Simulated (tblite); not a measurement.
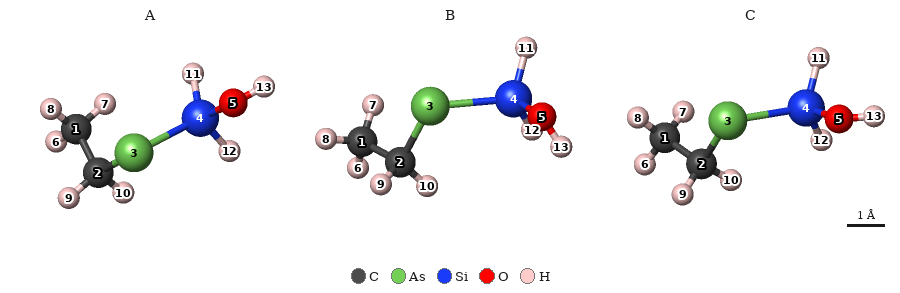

3 geometries from one relaxation of C₂H₈AsOSi (multiplicity 2), in shuffled order. Style: ball-and-stick. Shown at a tilt.

Theory: GFN2-xTB geometry optimisation, gas phase in tblite. 

Order the frames from highest to lowest energy.

Answer. B, C, A. They are steps 0, 75, 124, at +15.6 kcal/mol, +2.69 kcal/mol relative to the last. After 124 geometry steps the energy has fallen by 15.6 kcal/mol. The largest move after the best rigid fit is that of H13, 1.65 Å. Largest moves by element: H 1.65 Å, As 1.44 Å, Si 0.64 Å, C 0.53 Å, O 0.47 Å. Some distances before and after: Si4–O5 1.715 → 1.635 Å, C1–C2 1.493 → 1.525 Å, C1–H6 1.120 → 1.090 Å, C2–As3 1.972 → 1.997 Å. Bond angles that change, for instance: C2–As3–Si4 113.4° → 96.6°, As3–Si4–H11 110.3° → 118.9°, As3–Si4–O5 106.5° → 99.9°. Among other motions, groups turn about As3–Si4 by about 70°, Si4–O5 by about 70°, C2–As3 by about 45°.

The GFN2-xTB geometry optimisation behind this (13 atoms in its input) needed 0.72 s on one thread of Arm Neoverse V1, with a peak memory of 0.18 GiB. The host was shared with other jobs.
